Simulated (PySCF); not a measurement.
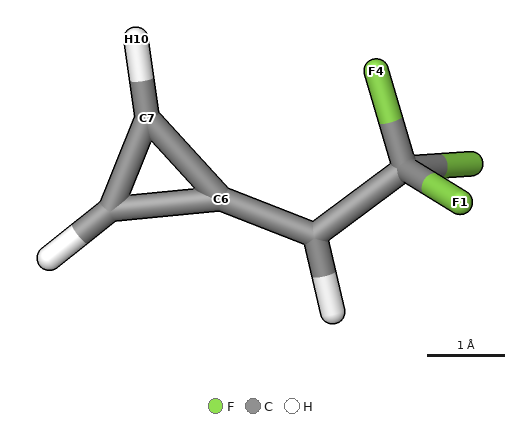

Figure 1. The structure as given in the input (stick view, seen at a tilt; atoms are numbered from 1 in the order of the input). Bond lengths as drawn: C–C 1.32 to 1.49 Å, C–F 1.33 to 1.36 Å and C–H 1.04 to 1.06 Å.

# C₅H₃F₃: geometry relaxation

C₅H₃F₃, SMILES FC(F)(F)C=C1C=C1, computed with PBE0-D3(BJ)/def2-SVP geometry optimisation, gas phase (PySCF 2.14.0).

The program's output
```
step   0  E = -490.88890330  max force = 0.047585
step   1  E = -490.89251711  max force = 0.008970
step   2  E = -490.89234168  max force = 0.009097
step   3  E = -490.89328705  max force = 0.003346
step   4  E = -490.89337780  max force = 0.001022
step   5  E = -490.89340226  max force = 0.000486
step   6  E = -490.89340887  max force = 0.000483
step   7  E = -490.89341423  max force = 0.000315
optimisation converged
```

Trajectory as extended XYZ (Å, eV, eV/Å), 8 frames, from step=0 to step=7
```
11
Properties=species:S:1:pos:R:3:forces:R:3 step=0 energy=-13357.76744
F    -2.5144    0.1683   -0.5643   -0.3077   0.2351  -0.4686
C    -1.7074    0.0555    0.4838    0.3391   0.1239   0.4797
F    -2.4652   -0.5189    1.4466    0.4243   0.1576  -0.1036
F    -1.4004    1.3076    0.9079   -0.2378  -0.5732  -0.1605
C    -0.4829   -0.7286    0.1467   -0.8250   1.2551   0.7445
C     0.7218   -0.2033    0.2859    1.9962   0.5093   0.0805
C     1.6325    0.8645    0.6303   -0.5764  -1.3390  -0.4932
C     2.1763   -0.2643    0.2007   -2.4469   0.9516   0.4870
H    -0.6609   -1.7197   -0.1714   -0.0795  -1.3094  -0.4885
H     1.7270    1.8623    0.9877    0.1877   0.8806   0.3122
H     3.0117   -0.8493   -0.0258    1.5261  -0.8916  -0.3894
11
Properties=species:S:1:pos:R:3:forces:R:3 step=1 energy=-13357.86578
F    -2.4529    0.1705   -0.6985    0.1391   0.0105   0.2013
C    -1.7308   -0.0555    0.4231   -0.2961  -0.1898  -0.2507
F    -2.4913   -0.8607    1.1840   -0.0804   0.0062   0.0309
F    -1.6313    1.1076    1.0623    0.1816   0.2774   0.0644
C    -0.4325   -0.6942    0.1311    0.0026  -0.4612  -0.1180
C     0.7552   -0.1202    0.3180   -0.0729   0.1615   0.0341
C     1.5840    0.9799    0.7010    0.1236   0.0684   0.0415
C     2.1849   -0.1268    0.2936    0.0794  -0.2270  -0.0742
H    -0.5188   -1.7265   -0.2347    0.1218   0.2217   0.0419
H     1.6703    2.0026    1.0691   -0.0423  -0.0917  -0.0260
H     3.0964   -0.6965    0.0852   -0.1565   0.2240   0.0548
11
Properties=species:S:1:pos:R:3:forces:R:3 step=2 energy=-13357.86100
F    -2.4035    0.2419   -0.6684   -0.0001   0.0294   0.0923
C    -1.6733   -0.0483    0.4283   -0.3775  -0.4085  -0.2945
F    -2.4835   -0.7679    1.2247   -0.0222   0.0890   0.0254
F    -1.4270    1.1106    1.0460   -0.0662   0.1018   0.0741
C    -0.4374   -0.7911    0.0995   -0.0644   0.3466   0.2385
C     0.7230   -0.1687    0.3024    0.4678  -0.2033  -0.1162
C     1.4970    0.9643    0.7039    0.0333  -0.0407  -0.0093
C     2.1517   -0.1088    0.2923    0.0030  -0.1239  -0.0352
H    -0.5338   -1.8160   -0.2675    0.0611   0.1335   0.0101
H     1.5284    1.9841    1.0817   -0.0431  -0.0095   0.0025
H     3.0917   -0.6200    0.0912    0.0083   0.0856   0.0122
11
Properties=species:S:1:pos:R:3:forces:R:3 step=3 energy=-13357.88673
F    -2.4311    0.2104   -0.6801    0.0416  -0.0227   0.0664
C    -1.7074   -0.0546    0.4259   -0.1333  -0.1471  -0.1721
F    -2.5053   -0.8000    1.2109    0.0636   0.0567  -0.0236
F    -1.5148    1.1145    1.0471    0.0290   0.0622   0.0580
C    -0.4352   -0.7504    0.1170   -0.0813   0.1057   0.1488
C     0.7411   -0.1513    0.3099    0.0728  -0.0386  -0.0363
C     1.5400    0.9657    0.7043    0.0343   0.0064   0.0078
C     2.1710   -0.1195    0.2877   -0.0709  -0.0931  -0.0200
H    -0.5175   -1.7742   -0.2500    0.0359   0.0148  -0.0346
H     1.5921    1.9844    1.0815   -0.0293   0.0065   0.0069
H     3.1005   -0.6446    0.0800    0.0375   0.0492  -0.0014
11
Properties=species:S:1:pos:R:3:forces:R:3 step=4 energy=-13357.88920
F    -2.4317    0.1986   -0.6866    0.0264  -0.0095   0.0526
C    -1.7125   -0.0559    0.4226   -0.0152  -0.0502  -0.0380
F    -2.5082   -0.7955    1.2124   -0.0002   0.0184  -0.0124
F    -1.5209    1.1184    1.0388   -0.0121   0.0472   0.0091
C    -0.4367   -0.7472    0.1271   -0.0178   0.0036   0.0411
C     0.7426   -0.1524    0.3148    0.0105   0.0026  -0.0179
C     1.5435    0.9618    0.7107    0.0361   0.0131  -0.0009
C     2.1717   -0.1208    0.2821   -0.0491  -0.0432   0.0102
H    -0.5123   -1.7689   -0.2463    0.0085  -0.0065  -0.0408
H     1.5936    1.9784    1.0940   -0.0159   0.0031   0.0008
H     3.1042   -0.6363    0.0645    0.0288   0.0214  -0.0036
11
Properties=species:S:1:pos:R:3:forces:R:3 step=5 energy=-13357.88986
F    -2.4305    0.1928   -0.6850   -0.0044  -0.0033  -0.0240
C    -1.7134   -0.0579    0.4240    0.0031   0.0250   0.0063
F    -2.5112   -0.7927    1.2147    0.0043  -0.0123   0.0187
F    -1.5240    1.1211    1.0360    0.0079  -0.0087   0.0005
C    -0.4367   -0.7487    0.1312    0.0077  -0.0177   0.0122
C     0.7434   -0.1547    0.3168   -0.0126   0.0165  -0.0059
C     1.5438    0.9597    0.7132    0.0158   0.0058   0.0026
C     2.1721   -0.1213    0.2805   -0.0142  -0.0088   0.0130
H    -0.5090   -1.7663   -0.2546   -0.0111  -0.0011  -0.0180
H     1.5896    1.9760    1.0978   -0.0049  -0.0004   0.0009
H     3.1090   -0.6278    0.0595    0.0084   0.0050  -0.0064
11
Properties=species:S:1:pos:R:3:forces:R:3 step=6 energy=-13357.89004
F    -2.4315    0.1883   -0.6842   -0.0116  -0.0038  -0.0069
C    -1.7129   -0.0592    0.4246    0.0225   0.0249   0.0190
F    -2.5079   -0.7922    1.2198   -0.0076  -0.0049   0.0041
F    -1.5218    1.1214    1.0337   -0.0040  -0.0149  -0.0092
C    -0.4366   -0.7501    0.1308    0.0183  -0.0138  -0.0054
C     0.7431   -0.1552    0.3168   -0.0138   0.0083  -0.0046
C     1.5424    0.9595    0.7153    0.0016  -0.0011   0.0033
C     2.1717   -0.1200    0.2801    0.0052   0.0006   0.0099
H    -0.5095   -1.7654   -0.2617   -0.0067   0.0051  -0.0058
H     1.5854    1.9752    1.1017   -0.0005  -0.0017   0.0013
H     3.1108   -0.6221    0.0571   -0.0034   0.0012  -0.0056
11
Properties=species:S:1:pos:R:3:forces:R:3 step=7 energy=-13357.89019
F    -2.4358    0.1797   -0.6819   -0.0037  -0.0010  -0.0018
C    -1.7118   -0.0610    0.4250    0.0103   0.0087   0.0162
F    -2.5024   -0.7919    1.2269   -0.0076  -0.0042   0.0028
F    -1.5203    1.1222    1.0284   -0.0034  -0.0094  -0.0085
C    -0.4356   -0.7512    0.1284    0.0048   0.0028  -0.0143
C     0.7431   -0.1550    0.3162   -0.0007  -0.0011  -0.0015
C     1.5407    0.9593    0.7198   -0.0101  -0.0067   0.0018
C     2.1716   -0.1171    0.2792    0.0161   0.0080   0.0060
H    -0.5095   -1.7638   -0.2712    0.0008   0.0069   0.0012
H     1.5807    1.9734    1.1106    0.0031  -0.0012   0.0019
H     3.1125   -0.6145    0.0526   -0.0095  -0.0025  -0.0037
```

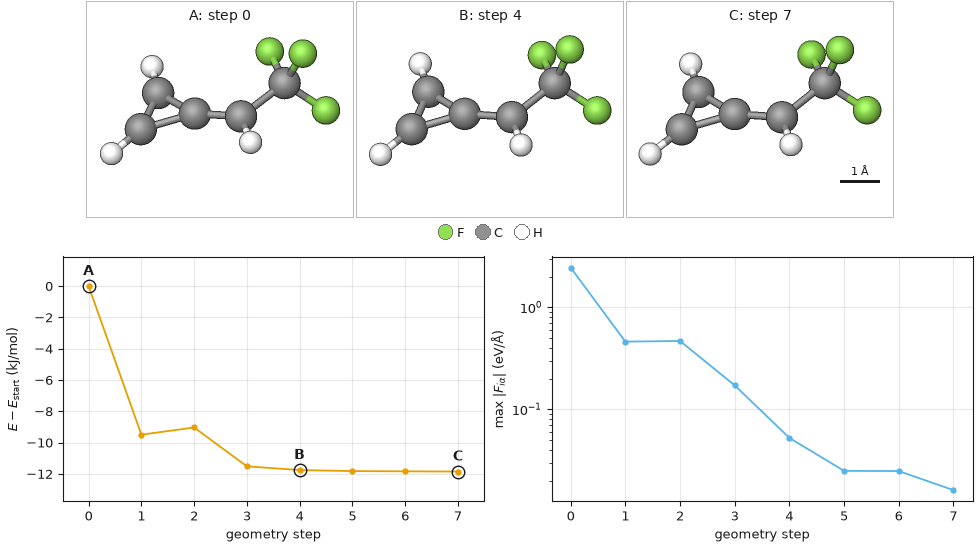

Figure 2. Frames of the relaxation (ball-and-stick view, seen at a tilt) above the curves, on which the letters mark them (steps are counted from 0).

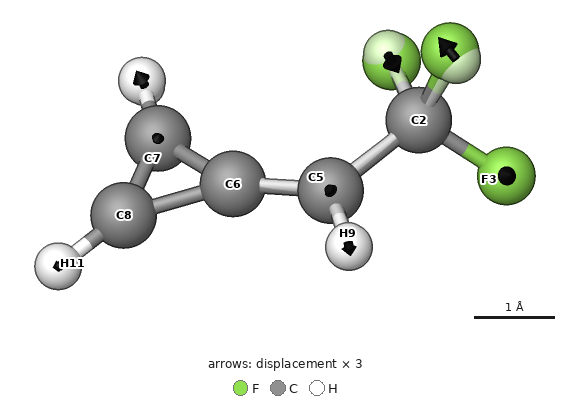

Figure 3. Start (faint) and end (solid) with the displacements as black arrows, magnified 3 times (ball-and-stick view, seen at a tilt). The two geometries are laid on each other by the best rigid fit. F1 moves most after the best rigid fit: 0.12 Å. Largest moves by element: F 0.12 Å, H 0.09 Å, C 0.05 Å. Among the contacts that change: C8–H11 1.045 → 1.088 Å, C5–H9 1.056 → 1.091 Å, C6–C8 1.458 → 1.429 Å, F1–C2 1.328 → 1.344 Å. Among the angles that change: C6–C8–H11 146.5° → 149.0°, C6–C5–H9 123.9° → 121.7°, C6–C7–H10 146.0° → 148.1°. The energy falls by 11.8 kJ/mol in 7 geometry steps. Largest force component: 2.4 eV/Å at the start, 0.016 eV/Å at the end. (Atoms are counted from 1 in the order of the input.)

This output came from the following input.

Input file
```
{"job": {"xc": "PBE0", "basis": "def2-SVP", "d3": "d3bj", "grid": 1, "shake": 0.01, "kind": "geom"}, "charge": 0, "multiplicity": 1}
F     -2.514430     0.168280    -0.564340
C     -1.707430     0.055530     0.483840
F     -2.465180    -0.518890     1.446590
F     -1.400370     1.307650     0.907850
C     -0.482890    -0.728580     0.146730
C      0.721820    -0.203290     0.285930
C      1.632540     0.864510     0.630300
C      2.176290    -0.264330     0.200700
H     -0.660920    -1.719750    -0.171360
H      1.726970     1.862320     0.987730
H      3.011710    -0.849280    -0.025830
```

The first line tells a small driver script what to run in PySCF; the rest is the geometry in Å.

Launched with:
```bash
OMP_NUM_THREADS=1 python <driver script> task.json out
```

Key numbers

- outcome: converged
- total energy: −490.893414 hartree
- dipole moment: 4.57 D
- point group: C1
- hardware: 1 CPU thread, shared host
- wall time: 46 s
- peak memory: 0.52 GiB

Hardware: one thread of Arm Neoverse V1. The machine was shared with other jobs.
